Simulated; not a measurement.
# C4HMg radical: geometry at several levels

Aim: geometry at several levels, for C4HMg radical, with the cost of each level. Spin multiplicity 2.

Method: the levels named in each step.

### 1 The starting structure

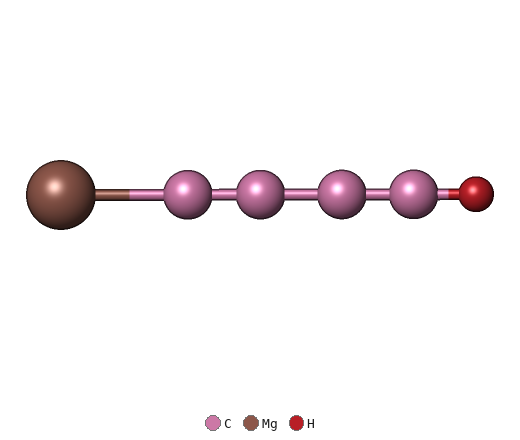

The starting structure, seen from a chosen angle (carbon pink, magnesium brown, hydrogen red).

Structure file:

```xyz
6

C     0.0000    0.0000   -2.0738
C     0.0000    0.0000   -0.8683
C     0.0000    0.0000    0.4973
C     0.0000    0.0000    1.7181
Mg    0.0000    0.0000    3.8490
H     0.0000    0.0000   -3.1223
```

### 2 A rough first relaxation, PBE-D4/def2-SVP

Contents of input.yaml:

```yaml
crystal:
  periodic: [false, false, false]
  atoms:
    - { symbol: C, position_ang: [0.0, 0.0, -2.07381] }
    - { symbol: C, position_ang: [0.0, 0.0, -0.86826] }
    - { symbol: C, position_ang: [0.0, 0.0, 0.49731] }
    - { symbol: C, position_ang: [0.0, 0.0, 1.7181] }
    - { symbol: Mg, position_ang: [0.0, 0.0, 3.849] }
    - { symbol: H, position_ang: [0.0, 0.0, -3.12233] }
magnetization:
  spin_polarized: true
  initial_magnetization: 1
basis:
  gaussian: { orbitals: def2-SVP }
hamiltonian:
  xc: pbe
  dispersion: d4
relax:
  f_tol: 0.03
  max_steps: 200
```

Started as:

```sh
> dft run input.yaml --threads 2 --pin off --max-ram 5120MiB --backend cpu --events-out ev --progress --plain --runs-dir out
```

Output, shortened:

```text
Warning: RAYON_NUM_THREADS=2 ignored (pool sized by the plan → 2); use --threads N
[...]
Functional definition: PBE
[...]
869 factors; their error is unknown
[...]
mean field -9590.59299243 eV, -352.4477917344 hartree, gradient 7.3e-5 eV, S^2 0.751008; 2 other end points of the search recorded, 0 dependent functions left out
[...]
reference -9590.59303813 eV, -352.4477934138 hartree; 19, 18 occupied and 60, 61 virtual orbitals, 869 factors
relax step   1: F+E_penalty+E_count = -9590.73546453 eV  Δ(F+E_penalty+E_count) = +0.000e0 eV  max|allowed force component| = 3.205e0 eV/Å  Δτ_max = 0.0000 Å  (93 SCF iters, accepted)
[...]
relax step   3: F+E_penalty+E_count = -9590.84976637 eV  Δ(F+E_penalty+E_count) = -2.715e-3 eV  max|allowed force component| = 4.702e-2 eV/Å  Δτ_max = 0.0110 Å  (35 SCF iters, accepted)
[...]
relax step   4: F+E_penalty+E_count = -9590.84977946 eV  Δ(F+E_penalty+E_count) = -1.309e-5 eV  max|allowed force component| = 9.017e-3 eV/Å  Δτ_max = 0.0004 Å  (25 SCF iters, accepted)
869 factors; their error is unknown
[...]
mean field -9590.70727657 eV, -352.4519915991 hartree, gradient 2.2e-5 eV, S^2 0.751055; 3 other end points of the search recorded, 0 dependent functions left out
[...]
reference -9590.70732252 eV, -352.4519932876 hartree; 19, 18 occupied and 60, 61 virtual orbitals, 869 factors
Total energy: -9590.84982541 eV, -352.4572301723 hartree
Atom 0 at    -0.000000     0.000000    -2.085749 Å, force     0.000000     0.000000    -0.001753 eV/Å
Atom 1 at     0.000000    -0.000000    -0.853233 Å, force     0.000000    -0.000000     0.008916 eV/Å
Atom 2 at     0.000000    -0.000000     0.514420 Å, force    -0.000000     0.000000    -0.009017 eV/Å
Atom 3 at     0.000000    -0.000000     1.763834 Å, force    -0.000000     0.000000     0.000191 eV/Å
Atom 4 at    -0.000000     0.000000     3.827145 Å, force     0.000000    -0.000000     0.000649 eV/Å
Atom 5 at    -0.000000     0.000000    -3.166407 Å, force    -0.000000    -0.000000     0.001014 eV/Å
Dipole moment:     0.000000    -0.000000     0.372071 e Å
```

It took 24 s on 2 threads of Intel Xeon at 2.50GHz (Skylake/Cascade Lake), shared host; peak memory 0.19 GiB.

Step by step:

| step | energy from step 1 (eV) | largest force component (eV/Å) |
| --- | --- | --- |
| 1 | 0.0000 | 3.2046 |
| 2 | -0.1116 | 0.3696 |
| 3 | -0.1143 | 0.0470 |
| 4 | -0.1143 | 0.0090 |

Step 1 is the start.

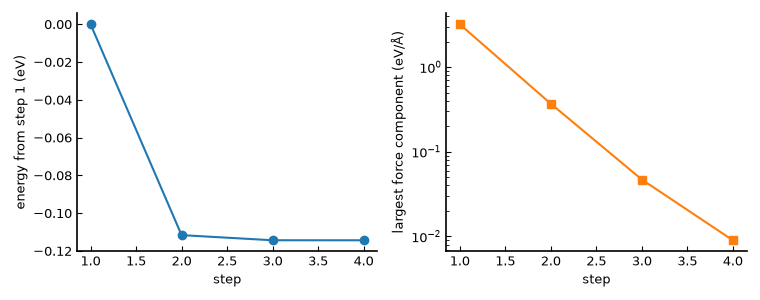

Energy and largest force along the relaxation.

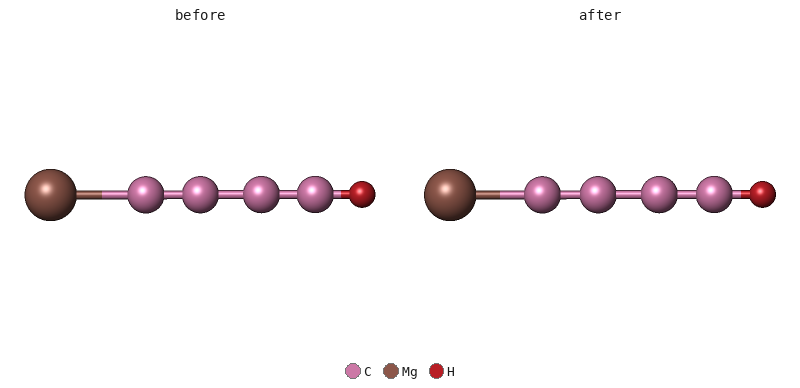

Before and after, at one scale.

Before: Bond lengths: C1–C2 1.206 Å, C2–C3 1.366 Å, C3–C4 1.221 Å, C4–Mg5 2.131 Å, C1–H6 1.049 Å. Angles: C1–C2–C3 180.0°, C2–C1–H6 180.0°, C2–C3–C4 180.0°, C3–C4–Mg5 180.0°.

After: Bond lengths: C1–C2 1.233 Å, C2–C3 1.368 Å, C3–C4 1.249 Å, C4–Mg5 2.063 Å, C1–H6 1.081 Å. Angles: C1–C2–C3 180.0°, C2–C1–H6 180.0°, C2–C3–C4 180.0°, C3–C4–Mg5 180.0°.

### 3 Relaxation, HF/STO-3G

Contents of input.yaml:

```yaml
crystal:
  periodic: [false, false, false]
  atoms:
    - { symbol: C, position_ang: [0.0, 0.0, -2.08574879] }
    - { symbol: C, position_ang: [0.0, 0.0, -0.85323317] }
    - { symbol: C, position_ang: [0.0, 0.0, 0.51441991] }
    - { symbol: C, position_ang: [0.0, 0.0, 1.76383351] }
    - { symbol: Mg, position_ang: [0.0, 0.0, 3.8271454] }
    - { symbol: H, position_ang: [0.0, 0.0, -3.16640687] }
magnetization:
  spin_polarized: true
  initial_magnetization: 1
basis:
  gaussian: { orbitals: STO-3G }
hamiltonian:
  xc: hf
relax:
  f_tol: 0.002
  max_steps: 150
```

Started as:

```sh
> dft run input.yaml --threads 2 --pin off --max-ram 5120MiB --backend cpu --events-out ev --progress --plain --runs-dir out
```

Output, shortened:

```text
Warning: RAYON_NUM_THREADS=2 ignored (pool sized by the plan → 2); use --threads N
[...]
Functional definition: HF
[...]
411 factors; integrals over basis functions are off by at most 1.1e-4 eV
[...]
mean field -9445.51756319 eV, -347.1163680456 hartree, gradient 4.2e-5 eV, S^2 1.903853; 2 other end points of the search recorded, 0 dependent functions left out
[...]
reference -9445.51756319 eV, -347.1163680456 hartree; 19, 18 occupied and 11, 12 virtual orbitals, 411 factors
relax step   1: F+E_penalty+E_count = -9445.51756319 eV  Δ(F+E_penalty+E_count) = +0.000e0 eV  max|allowed force component| = 9.944e-1 eV/Å  Δτ_max = 0.0000 Å  (155 SCF iters, accepted)
[...]
relax step   5: F+E_penalty+E_count = -9445.57086953 eV  Δ(F+E_penalty+E_count) = -1.499e-5 eV  max|allowed force component| = 2.986e-2 eV/Å  Δτ_max = 0.0008 Å  (113 SCF iters, accepted)
[...]
411 factors; integrals over basis functions are off by at most 1.2e-4 eV
[...]
mean field -9445.57087479 eV, -347.1183272106 hartree, gradient 1.8e-5 eV, S^2 1.738755; 4 other end points of the search recorded, 0 dependent functions left out
[...]
reference -9445.57087479 eV, -347.1183272106 hartree; 19, 18 occupied and 11, 12 virtual orbitals, 411 factors
Total energy: -9445.57087479 eV, -347.1183272106 hartree
Atom 0 at     0.000000    -0.000000    -2.063654 Å, force    -0.000000     0.000000    -0.000023 eV/Å
Atom 1 at     0.000000     0.000000    -0.848507 Å, force     0.000000    -0.000000    -0.000264 eV/Å
Atom 2 at     0.000000     0.000000     0.523171 Å, force    -0.000000    -0.000000    -0.000191 eV/Å
Atom 3 at     0.000000     0.000000     1.757426 Å, force    -0.000000     0.000000     0.000549 eV/Å
Atom 4 at    -0.000000    -0.000000     3.758688 Å, force     0.000000     0.000000    -0.000006 eV/Å
Atom 5 at    -0.000000    -0.000000    -3.127113 Å, force    -0.000000    -0.000000    -0.000066 eV/Å
Dipole moment:    -0.000000     0.000000     1.164695 e Å
```

Wall time 8 s (2 threads of Intel Xeon at 2.50GHz (Skylake/Cascade Lake), shared host); peak memory 0.099 GiB.

Step by step:

| step | energy from step 1 (eV) | largest force component (eV/Å) |
| --- | --- | --- |
| 1 | 0.0000 | 0.9944 |
| 2 | -0.0505 | 0.5050 |
| 3 | -0.0529 | 0.2172 |
| 4 | -0.0533 | 0.0499 |
| 5 | -0.0533 | 0.0299 |
| 6 | -0.0533 | 0.0005 |

Step 1 is the start.

Before: Bond lengths: C1–C2 1.233 Å, C2–C3 1.368 Å, C3–C4 1.249 Å, C4–Mg5 2.063 Å, C1–H6 1.081 Å. Angles: C1–C2–C3 180.0°, C2–C1–H6 180.0°, C2–C3–C4 180.0°, C3–C4–Mg5 180.0°.

After: Bond lengths: C1–C2 1.215 Å, C2–C3 1.372 Å, C3–C4 1.234 Å, C4–Mg5 2.001 Å, C1–H6 1.063 Å. Angles: C1–C2–C3 180.0°, C2–C1–H6 180.0°, C2–C3–C4 180.0°, C3–C4–Mg5 180.0°.

### 4 Relaxation, HF/6-31G*

Edit input.yaml of step 3 so:

```diff
@@ -13,3 +13,3 @@
 basis:
-  gaussian: { orbitals: STO-3G }
+  gaussian: { orbitals: "6-31G*" }
 hamiltonian:
```

Started as:

```sh
> dft run input.yaml --threads 2 --pin off --max-ram 5120MiB --backend cpu --events-out ev --progress --plain --runs-dir out
```

Output, shortened:

```text
Warning: RAYON_NUM_THREADS=2 ignored (pool sized by the plan → 2); use --threads N
[...]
[... 1 set-up line as earlier in the session ...]
[...]
843 factors; integrals over basis functions are off by at most 2.7e-4 eV
[...]
mean field -9565.49174587 eV, -351.5253379376 hartree, gradient 1.8e-5 eV, S^2 1.585799; 6 other end points of the search recorded, 0 dependent functions left out
[...]
reference -9565.49174587 eV, -351.5253379376 hartree; 19, 18 occupied and 62, 63 virtual orbitals, 843 factors
relax step   1: F+E_penalty+E_count = -9565.49174587 eV  Δ(F+E_penalty+E_count) = +0.000e0 eV  max|allowed force component| = 9.703e-1 eV/Å  Δτ_max = 0.0000 Å  (243 SCF iters, accepted)
[...]
relax step   4: F+E_penalty+E_count = -9565.52276406 eV  Δ(F+E_penalty+E_count) = -2.611e-4 eV  max|allowed force component| = 2.087e-2 eV/Å  Δτ_max = 0.0014 Å  (90 SCF iters, accepted)
[...]
843 factors; integrals over basis functions are off by at most 2.5e-4 eV
[...]
mean field -9565.52277065 eV, -351.5264780774 hartree, gradient 2.0e-5 eV, S^2 1.400340; 7 other end points of the search recorded, 0 dependent functions left out
[...]
reference -9565.52277065 eV, -351.5264780774 hartree; 19, 18 occupied and 62, 63 virtual orbitals, 843 factors
Total energy: -9565.52277065 eV, -351.5264780774 hartree
Atom 0 at     0.000000    -0.000000    -2.070058 Å, force     0.000000     0.000000    -0.000463 eV/Å
Atom 1 at     0.000000    -0.000000    -0.858017 Å, force    -0.000000    -0.000000    -0.000262 eV/Å
Atom 2 at    -0.000000    -0.000000     0.508268 Å, force     0.000000     0.000000    -0.000159 eV/Å
Atom 3 at    -0.000000    -0.000000     1.742488 Å, force    -0.000000    -0.000000    -0.000009 eV/Å
Atom 4 at     0.000000     0.000000     3.804361 Å, force    -0.000000     0.000000     0.000800 eV/Å
Atom 5 at     0.000000     0.000000    -3.127032 Å, force    -0.000000    -0.000000     0.000093 eV/Å
Dipole moment:     0.000000     0.000000     0.390617 e Å
```

Wall time 37 s (2 threads of Intel Xeon at 2.50GHz (Skylake/Cascade Lake), shared host); peak memory 0.19 GiB.

Step by step:

| step | E - E(step 1) (eV) | largest force component (eV/Å) |
| --- | --- | --- |
| 1 | 0.0000 | 0.9703 |
| 2 | -0.0278 | 0.4638 |
| 3 | -0.0308 | 0.1719 |
| 4 | -0.0310 | 0.0209 |
| 5 | -0.0310 | 0.0008 |

Step 1 is the start.

Before: Bond lengths: C1–C2 1.233 Å, C2–C3 1.368 Å, C3–C4 1.249 Å, C4–Mg5 2.063 Å, C1–H6 1.081 Å. Angles: C1–C2–C3 180.0°, C2–C1–H6 180.0°, C2–C3–C4 180.0°, C3–C4–Mg5 180.0°.

After: Bond lengths: C1–C2 1.212 Å, C2–C3 1.366 Å, C3–C4 1.234 Å, C4–Mg5 2.062 Å, C1–H6 1.057 Å. Angles: C1–C2–C3 180.0°, C2–C1–H6 180.0°, C2–C3–C4 180.0°, C3–C4–Mg5 180.0°.

### 5 Relaxation, LDA/def2-SVP

Edit input.yaml of step 4 so:

```diff
@@ -13,5 +13,5 @@
 basis:
-  gaussian: { orbitals: "6-31G*" }
+  gaussian: { orbitals: def2-SVP }
 hamiltonian:
-  xc: hf
+  xc: lda
 relax:
```

Started as:

```sh
> dft run input.yaml --threads 2 --pin off --max-ram 5120MiB --backend cpu --events-out ev --progress --plain --runs-dir out
```

Output, shortened:

```text
Warning: RAYON_NUM_THREADS=2 ignored (pool sized by the plan → 2); use --threads N
[...]
Functional definition: SPW92
[...]
869 factors; their error is unknown
[...]
mean field -9535.03352490 eV, -350.4060189621 hartree, gradient 6.1e-5 eV, S^2 0.751059; 2 other end points of the search recorded, 0 dependent functions left out
[...]
reference -9535.03356438 eV, -350.4060204131 hartree; 19, 18 occupied and 60, 61 virtual orbitals, 869 factors
relax step   1: F+E_penalty+E_count = -9535.03352490 eV  Δ(F+E_penalty+E_count) = +0.000e0 eV  max|allowed force component| = 5.316e-1 eV/Å  Δτ_max = 0.0000 Å  (82 SCF iters, accepted)
[...]
relax step   3: F+E_penalty+E_count = -9535.04006611 eV  Δ(F+E_penalty+E_count) = -3.495e-4 eV  max|allowed force component| = 1.716e-2 eV/Å  Δτ_max = 0.0062 Å  (33 SCF iters, accepted)
[...]
relax step   4: F+E_penalty+E_count = -9535.04006728 eV  Δ(F+E_penalty+E_count) = -1.163e-6 eV  max|allowed force component| = 1.966e-3 eV/Å  Δτ_max = 0.0001 Å  (23 SCF iters, accepted)
869 factors; their error is unknown
[...]
mean field -9535.04006728 eV, -350.4062593901 hartree, gradient 2.1e-5 eV, S^2 0.751042; 3 other end points of the search recorded, 0 dependent functions left out
[...]
reference -9535.04010672 eV, -350.4062608396 hartree; 19, 18 occupied and 60, 61 virtual orbitals, 869 factors
Total energy: -9535.04010672 eV, -350.4062608396 hartree
Atom 0 at     0.000000    -0.000000    -2.073068 Å, force     0.000000     0.000000    -0.001612 eV/Å
Atom 1 at    -0.000000    -0.000000    -0.844287 Å, force    -0.000000    -0.000000     0.001966 eV/Å
Atom 2 at    -0.000000    -0.000000     0.513951 Å, force    -0.000000    -0.000000    -0.000416 eV/Å
Atom 3 at    -0.000000     0.000000     1.758168 Å, force     0.000000     0.000000    -0.000449 eV/Å
Atom 4 at     0.000000    -0.000000     3.802609 Å, force    -0.000000    -0.000000     0.000231 eV/Å
Atom 5 at     0.000000     0.000000    -3.157363 Å, force    -0.000000    -0.000000     0.000280 eV/Å
Dipole moment:    -0.000000    -0.000000     0.349200 e Å
```

Wall time 12 s (2 threads of Intel Xeon at 2.50GHz (Skylake/Cascade Lake), shared host); peak memory 0.17 GiB.

Relaxation path:

| step | energy from step 1 (eV) | largest force component (eV/Å) |
| --- | --- | --- |
| 1 | 0.0000 | 0.5316 |
| 2 | -0.0062 | 0.1225 |
| 3 | -0.0065 | 0.0172 |
| 4 | -0.0065 | 0.0020 |

Step 1 is the start.

Before: Bond lengths: C1–C2 1.233 Å, C2–C3 1.368 Å, C3–C4 1.249 Å, C4–Mg5 2.063 Å, C1–H6 1.081 Å. Angles: C1–C2–C3 180.0°, C2–C1–H6 180.0°, C2–C3–C4 180.0°, C3–C4–Mg5 180.0°.

After: Bond lengths: C1–C2 1.229 Å, C2–C3 1.358 Å, C3–C4 1.244 Å, C4–Mg5 2.044 Å, C1–H6 1.084 Å. Angles: C1–C2–C3 180.0°, C2–C1–H6 180.0°, C2–C3–C4 180.0°, C3–C4–Mg5 180.0°.

[end of part 1 of 2]
